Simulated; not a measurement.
Run report: SnH$_{4}$O, geometry relaxation

SnH$_{4}$O, computed with RKS B3LYP-D4/def2-TZVP.

The input holds or restrains some coordinates. It belongs to a series of runs on one base structure; here: pulled along the bonds that form and break, towards end B.

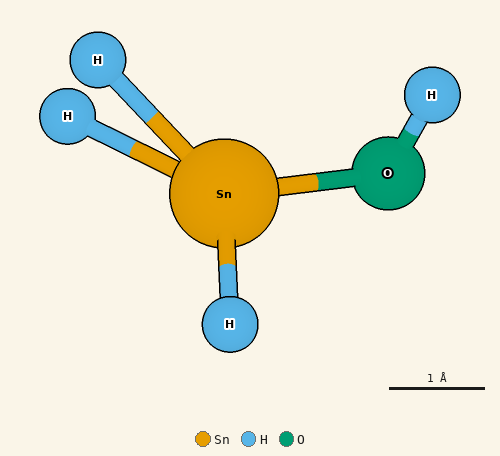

Figure 1. The input geometry (ball-and-stick view, seen at a tilt). Sticks mark near contacts.

**Input**
```yaml
crystal:
  periodic: [false, false, false]
  atoms:
    - { symbol: Sn, position_ang: [0.0, 0.0, 0.0] }
    - { symbol: H, position_ang: [1.2376, 0.0, 1.4939] }
    - { symbol: H, position_ang: [1.8209, 0.0, 0.6694] }
    - { symbol: H, position_ang: [-0.8195, 1.4198, -0.5794] }
    - { symbol: O, position_ang: [-0.9232, -1.5994, -0.6527] }
    - { symbol: H, position_ang: [-1.3778, -2.065, 0.1197] }
basis:
  gaussian: { orbitals: def2-TZVP }
hamiltonian:
  xc: b3lyp
  dispersion: d4
relax:
  f_tol: 0.15
  max_steps: 25
  restrain:
    - { distance: [1, 2], at: 0.66, k: 30.0 }
    - { distance: [0, 1], at: 2.94, k: 30.0 }
    - { distance: [0, 2], at: 2.94, k: 30.0 }
```

Run on 2 threads of Arm Neoverse V2, 24 GiB of memory available, shared host.

Launched with:
```bash
dft run input.yaml --threads 2 --pin off --max-ram 3072MiB --backend cpu --events-out ev --progress --plain --runs-dir out
```

**Log**
```
The last accepted step is kept in [file] (removed where the run ends without a failure and the disk answers)
Engine: dft, aarch64-unknown-linux-gnu
Functional definition: B3LYP
  parameter a0 = 0.2
  parameter ax = 0.72
  parameter ac = 0.81
  exchange = (1 - a0 - ax)*slater_x + ax*b88_x + a0*exact_x
  correlation = (1 - ac)*vwn_rpa_c + ac*lyp_c
759 factors; their error is unknown
mean field evaluation 1: about -7933.0731 eV, gradient 6.7e1 eV
mean field evaluation 2: about -7811.2010 eV, gradient 2.0e2 eV
mean field evaluation 4: about -7940.4763 eV, gradient 2.3e1 eV
mean field evaluation 8: about -7942.4184 eV, gradient 3.3e0 eV
mean field evaluation 16: about -7942.5233 eV, gradient 1.8e-2 eV
mean field -7942.52329318 eV, -291.8823473889 hartree, gradient 4.0e-5 eV, S^2 0.000000; 0 other end points of the search recorded, 0 dependent functions left out
the calculation of the forces begins
reference -7942.52354334 eV, -291.8823565818 hartree; 17, 17 occupied and 88, 88 virtual orbitals, 759 factors
relax step   1: F+E_penalty+E_count = -7942.64809931 eV  Δ(F+E_penalty+E_count) = +0.000e0 eV  max|allowed force component| = 1.863e0 eV/Å  E_restraint = 31.83746104 eV  max|allowed force component, restraints' pulls added| = 4.609e1 eV/Å  Δτ_max = 0.0000 Å  (35 SCF iters, accepted)
  distance H 1 - H 2 = 1.0100 Å
  distance Sn 0 - H 1 = 1.9399 Å
  distance Sn 0 - H 2 = 1.9400 Å
these checks for a lower state are left out or cut short: starts, cluster_reference, orbital_swaps, neighbouring_geometries, increment
759 factors; their error is unknown
mean field -7941.82598294 eV, -291.8567217100 hartree, gradient 2.3e-5 eV, S^2 0.000000; 0 other end points of the search recorded, 0 dependent functions left out
[... from here on the field's lines of each further geometry are left out, up to the last ...]
relax step   2: F+E_penalty+E_count = -7941.99021110 eV  Δ(F+E_penalty+E_count) = +6.579e-1 eV  max|allowed force component| = 2.935e0 eV/Å  E_restraint = 16.98501788 eV  max|allowed force component, restraints' pulls added| = 3.162e1 eV/Å  Δτ_max = 0.1950 Å  (44 SCF iters, accepted)
relax step   3: F+E_penalty+E_count = -7943.07474418 eV  Δ(F+E_penalty+E_count) = -1.085e0 eV  max|allowed force component| = 4.145e0 eV/Å  E_restraint = 6.35860643 eV  max|allowed force component, restraints' pulls added| = 1.683e1 eV/Å  Δτ_max = 0.1949 Å  (60 SCF iters, accepted)
relax step   4: F+E_penalty+E_count = -7943.88253744 eV  Δ(F+E_penalty+E_count) = -8.078e-1 eV  max|allowed force component| = 4.288e0 eV/Å  E_restraint = 0.55475220 eV  max|allowed force component, restraints' pulls added| = 5.312e0 eV/Å  Δτ_max = 0.1949 Å  (39 SCF iters, accepted)
relax step   5: F+E_penalty+E_count = -7944.55355299 eV  Δ(F+E_penalty+E_count) = -6.710e-1 eV  max|allowed force component| = 3.326e0 eV/Å  E_restraint = 0.14827402 eV  max|allowed force component, restraints' pulls added| = 2.304e0 eV/Å  Δτ_max = 0.1998 Å  (38 SCF iters, accepted)
relax step   6: F+E_penalty+E_count = -7945.23917791 eV  Δ(F+E_penalty+E_count) = -6.856e-1 eV  max|allowed force component| = 3.112e0 eV/Å  E_restraint = 0.03961437 eV  max|allowed force component, restraints' pulls added| = 2.914e0 eV/Å  Δτ_max = 0.2000 Å  (36 SCF iters, accepted)
relax step   7: F+E_penalty+E_count = -7945.79867846 eV  Δ(F+E_penalty+E_count) = -5.595e-1 eV  max|allowed force component| = 2.266e0 eV/Å  E_restraint = 0.06354773 eV  max|allowed force component, restraints' pulls added| = 2.334e0 eV/Å  Δτ_max = 0.2000 Å  (36 SCF iters, accepted)
relax step   8: F+E_penalty+E_count = -7946.23466853 eV  Δ(F+E_penalty+E_count) = -4.360e-1 eV  max|allowed force component| = 1.431e0 eV/Å  E_restraint = 0.07229984 eV  max|allowed force component, restraints' pulls added| = 1.431e0 eV/Å  Δτ_max = 0.2000 Å  (29 SCF iters, accepted)
relax step   9: F+E_penalty+E_count = -7946.35851557 eV  Δ(F+E_penalty+E_count) = -1.238e-1 eV  max|allowed force component| = 1.396e0 eV/Å  E_restraint = 0.03622717 eV  max|allowed force component, restraints' pulls added| = 5.415e-1 eV/Å  Δτ_max = 0.1968 Å  (30 SCF iters, accepted)
relax step  10: F+E_penalty+E_count = -7946.40001681 eV  Δ(F+E_penalty+E_count) = -4.150e-2 eV  max|allowed force component| = 1.406e0 eV/Å  E_restraint = 0.03729744 eV  max|allowed force component, restraints' pulls added| = 6.681e-1 eV/Å  Δτ_max = 0.1622 Å  (31 SCF iters, accepted)
relax step  11: F+E_penalty+E_count = -7946.43917668 eV  Δ(F+E_penalty+E_count) = -3.916e-2 eV  max|allowed force component| = 1.312e0 eV/Å  E_restraint = 0.04330289 eV  max|allowed force component, restraints' pulls added| = 7.231e-1 eV/Å  Δτ_max = 0.1955 Å  (31 SCF iters, accepted)
relax step  12: F+E_penalty+E_count = -7946.48286630 eV  Δ(F+E_penalty+E_count) = -4.369e-2 eV  max|allowed force component| = 1.448e0 eV/Å  E_restraint = 0.03735839 eV  max|allowed force component, restraints' pulls added| = 9.201e-2 eV/Å  Δτ_max = 0.1993 Å  (35 SCF iters, accepted)
relax step  13: F+E_penalty+E_count = -7946.48284006 eV  Δ(F+E_penalty+E_count) = +2.624e-5 eV  max|allowed force component| = 1.342e0 eV/Å  E_restraint = 0.04168176 eV  max|allowed force component, restraints' pulls added| = 3.854e-1 eV/Å  Δτ_max = 0.1976 Å  (31 SCF iters, rejected (line search))
relax step  14: F+E_penalty+E_count = -7946.49760314 eV  Δ(F+E_penalty+E_count) = -1.474e-2 eV  max|allowed force component| = 1.317e0 eV/Å  E_restraint = 0.04204936 eV  max|allowed force component, restraints' pulls added| = 2.400e-1 eV/Å  Δτ_max = 0.0957 Å  (31 SCF iters, accepted)
the calculation of the forces begins
reference -7946.36433720 eV, -292.0235031529 hartree; 17, 17 occupied and 88, 88 virtual orbitals, 759 factors
relax step  15: F+E_penalty+E_count = -7946.49615616 eV  Δ(F+E_penalty+E_count) = +1.447e-3 eV  max|allowed force component| = 1.432e0 eV/Å  E_restraint = 0.03680445 eV  max|allowed force component, restraints' pulls added| = 2.722e-2 eV/Å  Δτ_max = 0.0771 Å  (31 SCF iters, accepted)
  distance H 1 - H 2 = 0.7095 Å
  distance Sn 0 - H 1 = 2.9404 Å
  distance Sn 0 - H 2 = 2.9403 Å
```

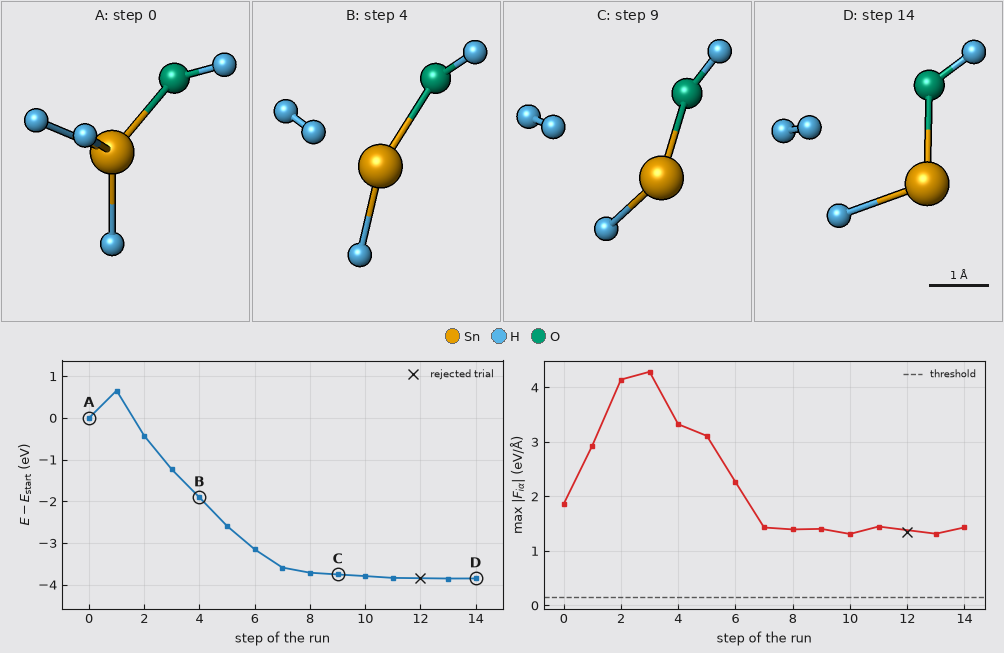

Figure 2. Frames of the restrained relaxation (ball-and-stick view, seen at a tilt) above the curves, on which the letters mark them (the first geometry is step 0 here and step 1 in the log).

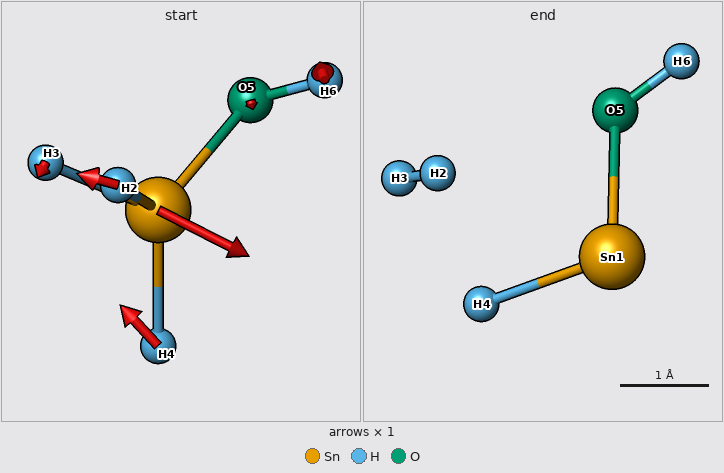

Figure 3. Before (left) and after (right) the restrained relaxation, at one scale (ball-and-stick view, seen at a tilt). The red arrows give the displacements, at true length. The atom that moves furthest after the best rigid fit is Sn1 (1.18 Å). By element the largest moves are Sn 1.18 Å, H 0.66 Å, O 0.12 Å. Among the contacts that change: Sn1–H2 1.940 → 2.940 Å, H2–H3 1.010 → 0.710 Å, O5–H6 1.010 → 0.963 Å, Sn1–O5 1.959 → 2.005 Å. New bonds form: H2–H3 (1.01 → 0.71 Å). Bonds break: Sn1–H2 (1.94 → 2.94 Å), Sn1–H3 (1.94 → 2.94 Å). Among the angles that change: H4–Sn1–O5 109.5° → 91.3°, Sn1–O5–H6 109.5° → 113.2°. Over 14 geometry steps the energy falls by 3.848 eV. The largest force component goes from 1.9 to 1.4 eV/Å. The line search rejected the trial step at point 12 (counted from 0) and went back. (Atoms are counted from 1 in the order of the input.)

```
759 factors; their error is unknown
mean field -7946.36408791 eV, -292.0234939917 hartree, gradient 5.6e-5 eV, S^2 0.000000; 1 other end points of the search recorded, 0 dependent functions left out
the calculation of the forces begins
reference -7946.36433720 eV, -292.0235031529 hartree; 17, 17 occupied and 88, 88 virtual orbitals, 759 factors
Total energy: -7946.49640545 eV, -292.0283565715 hartree
Atom 0 at    -1.057952     0.165305     0.491074 Å, force    -0.024046    -0.026651    -0.014292 eV/Å
Atom 1 at     1.723161     0.020434     1.434764 Å, force    -0.294886    -0.365651     1.432185 eV/Å
Atom 2 at     1.869732     0.190187     0.761610 Å, force     0.307927     0.362868    -1.428122 eV/Å
Atom 3 at    -0.245330     1.122549    -0.773845 Å, force     0.009024     0.002365    -0.004205 eV/Å
Atom 4 at    -0.975717    -1.487036    -0.641580 Å, force    -0.008486     0.022324     0.004476 eV/Å
Atom 5 at    -1.375894    -2.256040    -0.221124 Å, force     0.010467     0.004743     0.009958 eV/Å
Dipole moment:    -0.131559     0.024724     0.445397 e Å
```

**Trajectory as extended XYZ (Å, eV, eV/Å), 15 frames, from step=1 to step=15**
```
6
Properties=species:S:1:pos:R:3:forces:R:3 step=1 energy=-7942.64810
Sn    0.0000    0.0000    0.0000    1.2047   1.2649   0.6750
H     1.2376    0.0000    1.4939   -1.7795  -0.0538   0.5289
H     1.8209    0.0000    0.6694   -0.1874  -0.0568  -1.8633
H    -0.8195    1.4198   -0.5794    0.6794  -0.4923   0.5341
O    -0.9232   -1.5994   -0.6527   -0.7529  -1.5449   1.6775
H    -1.3778   -2.0650    0.1197    0.8356   0.8829  -1.5523
6
Properties=species:S:1:pos:R:3:forces:R:3 step=2 energy=-7941.99021
Sn   -0.1586    0.0114   -0.1129    2.6313   1.5841   1.4341
H     1.3274   -0.0002    1.5407   -0.7198  -0.0154  -0.9534
H     1.8945   -0.0002    0.7385   -1.2709  -0.0181  -0.3634
H    -0.8187    1.4208   -0.5786    0.0510   0.8408   0.1792
O    -0.9310   -1.6139   -0.6523   -1.2014  -2.9353   0.8746
H    -1.3755   -2.0624    0.1155    0.5097   0.5438  -1.1712
6
Properties=species:S:1:pos:R:3:forces:R:3 step=3 energy=-7943.07474
Sn   -0.3145    0.0278   -0.2288    4.0754   0.2346   2.4981
H     1.4433   -0.0019    1.5589    2.9014   0.0411  -1.9145
H     1.9496   -0.0019    0.8423   -0.8813   0.0332   3.3804
H    -0.8237    1.4390   -0.5803   -2.9627   4.1232  -2.0878
O    -0.9414   -1.6454   -0.6525   -3.2532  -4.1449  -1.4707
H    -1.3754   -2.0622    0.1113    0.1204  -0.2871  -0.4055
6
Properties=species:S:1:pos:R:3:forces:R:3 step=4 energy=-7943.88254
Sn   -0.4327    0.0365   -0.3228    4.2884  -0.0071   2.7118
H     1.6352   -0.0034    1.5727   -1.1148   0.0160   2.5460
H     2.0277   -0.0036    1.0208    2.0234   0.0071  -1.8882
H    -0.8983    1.5110   -0.6350   -2.6132   3.2781  -1.8570
O    -1.0160   -1.7036   -0.6941   -2.4740  -2.7367  -1.7162
H    -1.3779   -2.0816    0.1094   -0.1098  -0.5576   0.2035
6
Properties=species:S:1:pos:R:3:forces:R:3 step=5 energy=-7944.55355
Sn   -0.4964    0.0986   -0.2521    2.6310  -0.7047   3.3258
H     1.6952    0.0960    1.6081   -0.4672   0.4659   1.4992
H     2.0617   -0.1075    1.0475    1.2433  -0.4741  -1.0340
H    -0.8863    1.6020   -0.7330   -1.7598   2.2059  -2.1344
O    -1.1175   -1.6656   -0.6882   -2.1258  -2.2805  -0.8032
H    -1.3187   -2.2680    0.0687    0.4785   0.7875  -0.8534
6
Properties=species:S:1:pos:R:3:forces:R:3 step=6 energy=-7945.23918
Sn   -0.5972    0.1370   -0.0838    0.7209  -0.4574   3.1124
H     1.7727    0.1177    1.6403   -0.3329   0.3729   1.0906
H     2.1011   -0.1032    1.0503    0.8997  -0.3895  -0.8759
H    -0.8482    1.6387   -0.8608   -0.6596   0.6790  -1.8312
O    -1.1686   -1.6467   -0.6921   -1.2514  -2.3057   0.0396
H    -1.3217   -2.3880   -0.0030    0.6233   2.1007  -1.5355
6
Properties=species:S:1:pos:R:3:forces:R:3 step=7 energy=-7945.79868
Sn   -0.6835    0.1546    0.0958   -0.2072  -0.1387   1.8208
H     1.8213    0.0808    1.6645   -0.3046   0.1605   0.9117
H     2.1271   -0.0355    1.0265    0.6897  -0.1709  -0.8413
H    -0.8086    1.5918   -0.9656   -0.1165  -0.3193  -0.9533
O    -1.1658   -1.6218   -0.6970   -0.7179  -1.7976   0.4312
H    -1.3525   -2.4145   -0.0732    0.6565   2.2659  -1.3689
6
Properties=species:S:1:pos:R:3:forces:R:3 step=8 energy=-7946.23467
Sn   -0.7151    0.1699    0.2404   -0.3938   0.0817   0.7471
H     1.8616    0.0581    1.6884   -0.2612   0.1057   0.8417
H     2.1417   -0.0278    1.0311    0.5866  -0.1202  -0.8135
H    -0.8448    1.4167   -1.0553    0.0403  -0.3785  -0.3220
O    -1.1817   -1.5278   -0.7129   -0.3273  -1.1196   0.3349
H    -1.3237   -2.3337   -0.1408    0.3553   1.4310  -0.7883
6
Properties=species:S:1:pos:R:3:forces:R:3 step=9 energy=-7946.35852
Sn   -0.7221    0.1763    0.3482   -0.4655   0.2713  -0.0336
H     1.8935    0.0532    1.7001   -0.4373   0.1669   1.3956
H     2.1419   -0.0279    1.0437    0.7456  -0.1842  -1.3834
H    -0.8754    1.2304   -1.1108    0.1398  -0.1126   0.1291
O    -1.2132   -1.4310   -0.7287   -0.0497  -0.5415   0.1440
H    -1.2866   -2.2456   -0.2015    0.0670   0.4000  -0.2518
6
Properties=species:S:1:pos:R:3:forces:R:3 step=10 energy=-7946.40002
Sn   -0.7957    0.1586    0.4177   -0.3670   0.1566  -0.0836
H     1.8767    0.0825    1.6569   -0.4073   0.1396   1.3821
H     2.0971    0.0135    0.9877    0.6286  -0.1452  -1.4056
H    -0.7288    1.1879   -1.0560    0.1075  -0.0350   0.1371
O    -1.1979   -1.4293   -0.7300   -0.0300  -0.6681   0.2912
H    -1.3134   -2.2576   -0.2254    0.0681   0.5522  -0.3212
6
Properties=species:S:1:pos:R:3:forces:R:3 step=11 energy=-7946.43918
Sn   -0.8875    0.1438    0.4872   -0.1909   0.0778  -0.4106
H     1.8425    0.1007    1.5973   -0.3384   0.0621   1.2711
H     2.0320    0.0643    0.9120    0.4585  -0.0609  -1.3123
H    -0.5509    1.1556   -0.9817    0.0234  -0.0953   0.3207
O    -1.1560   -1.4387   -0.7254   -0.0806  -0.7066   0.5504
H    -1.3421   -2.2703   -0.2385    0.1279   0.7231  -0.4193
6
Properties=species:S:1:pos:R:3:forces:R:3 step=12 energy=-7946.48287
Sn   -0.9732    0.1447    0.4968   -0.1209  -0.0570  -0.1014
H     1.7837    0.1072    1.5167   -0.3428   0.0104   1.4188
H     1.9512    0.0974    0.8271    0.3907  -0.0089  -1.4485
H    -0.3902    1.1497   -0.8639    0.0447  -0.0434   0.0659
O    -1.0420   -1.4805   -0.6843   -0.0233   0.0485   0.0607
H    -1.3914   -2.2631   -0.2416    0.0517   0.0504   0.0045
6
Properties=species:S:1:pos:R:3:forces:R:3 step=13 energy=-7946.48284 accepted=F
Sn   -1.0873    0.1823    0.5041    0.1976  -0.0791  -0.4083
H     1.7014    0.0547    1.4325   -0.2532  -0.1278   1.3420
H     1.8443    0.1125    0.7368    0.2659   0.1221  -1.3291
H    -0.2182    1.1381   -0.7674   -0.2022  -0.1116   0.2029
O    -1.0166   -1.4649   -0.6634    0.0220  -0.0273   0.3541
H    -1.2855   -2.2673   -0.1916   -0.0303   0.2236  -0.1615
6
Properties=species:S:1:pos:R:3:forces:R:3 step=14 energy=-7946.49760
Sn   -1.0244    0.1576    0.4988   -0.0384  -0.0552  -0.1080
H     1.7470    0.0673    1.4758   -0.2847  -0.1325   1.3032
H     1.9018    0.1326    0.7829    0.3079   0.1328  -1.3167
H    -0.3090    1.1359   -0.8152    0.0083  -0.0233   0.0520
O    -1.0061   -1.4810   -0.6647    0.0051   0.0980   0.0531
H    -1.3714   -2.2570   -0.2267    0.0018  -0.0199   0.0165
6
Properties=species:S:1:pos:R:3:forces:R:3 step=15 energy=-7946.49616
Sn   -1.0580    0.1653    0.4911   -0.0240  -0.0267  -0.0143
H     1.7232    0.0204    1.4348   -0.2949  -0.3657   1.4322
H     1.8697    0.1902    0.7616    0.3079   0.3629  -1.4281
H    -0.2453    1.1225   -0.7738    0.0090   0.0024  -0.0042
O    -0.9757   -1.4870   -0.6416   -0.0085   0.0223   0.0045
H    -1.3759   -2.2560   -0.2211    0.0105   0.0047   0.0100
```

**Summary**

| quantity | value |
| --- | --- |
| outcome | converged under the restraints of the input |
| total energy | −7946.4964 eV |
| mean-field energy | −7946.3643 eV |
| largest force (length of the vector) at the end, held atoms and coordinates included | 1.507 eV/Å |
| wall time | 20 s (CPU time 37 s) |
| peak memory | 0.16 GiB |
